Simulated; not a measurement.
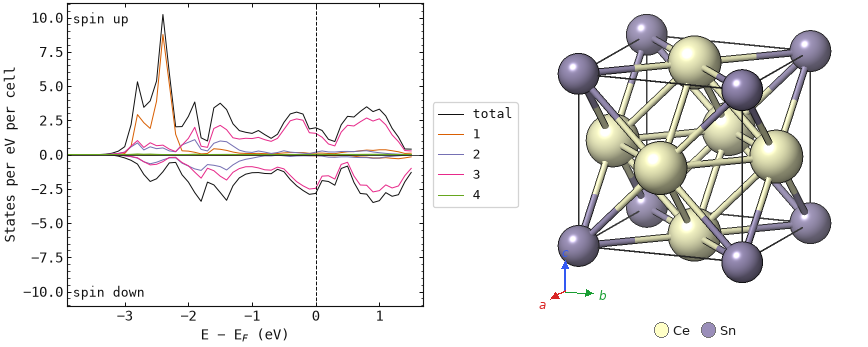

Density of states, beside the structure. Energies are counted from the Fermi level. The partial curves are projected on Löwdin-orthogonalised atomic shells. Spin-down states are drawn negative.

System: Ce3Sn, space group Pm-3m (No. 221), 4 atoms in the cell, antiAuCu3 type.

Computed with an electronic-structure code: DFT PBE+U by linear response, scalar-relativistic, plane waves, PAW, spin-polarised, 6×6×6 k mesh, 420 eV cutoff.

The numbered curves are projections. Which is which? The candidates: Ce 4f, Ce 5d, Sn 5p, Sn 5s.

Answer. 1 is Ce 4f; 2 is Sn 5p; 3 is Ce 5d; 4 is Sn 5s.

What is the density of states at the Fermi level?

Answer. It is a metal. The density of states at the Fermi level is about 4.4 per eV and cell (mean within 0.25 eV), or 1.1 per atom.

The run may have settled in a state above the lowest, so this need not be the ground state.

The run behind this (4 atoms in its input) took 3.4 min (wall time) on 4 threads of Arm Neoverse V2, with a peak memory of 1.6 GiB. The host was shared, and the program was a development build.
